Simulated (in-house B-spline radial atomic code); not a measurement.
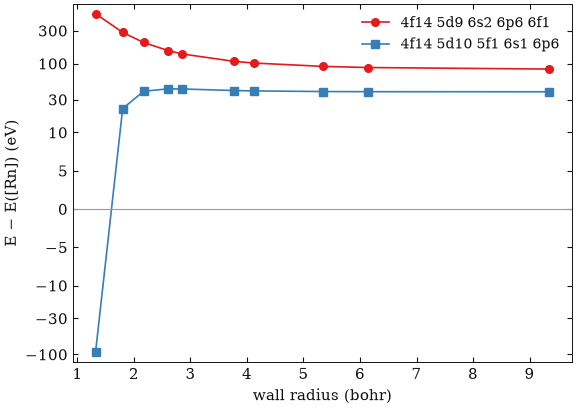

The radium ion Ra²⁺ in the configuration [Rn]. It is put inside a hard spherical wall of varying radius. Theory: scalar-relativistic (spin-free one-electron X2C) PBE, spherical fractional occupations, Fermi nucleus, hard spherical wall, basis-set limit (computed with an in-house B-spline radial code). The runs are spin-unpolarised. The plot shows the energy of other fillings against the starting one at the same radius, on a scale that is linear within ±10 eV and logarithmic beyond.

**Does confinement change the order of these fillings?**

Against [Rn]: 4f14 5d9 6s2 6p6 6f1 lies 83.1 eV above it at 9.35 bohr and never crosses it, ending at 527.6 eV at 1.32 bohr; 4f14 5d10 5f1 6s1 6p6 lies 38.9 eV above it at 9.35 bohr and crosses it between 1.8 and 1.32 bohr, ending at −92.7 eV at 1.32 bohr. At the tightest wall the lowest of the fillings run is 4f14 5d10 5f1 6s1 6p6; others weren't tried.

Run times: 30 timed runs behind this took 0.08 to 0.12 s of wall time each (median 0.1 s), on one thread (processor not recorded).
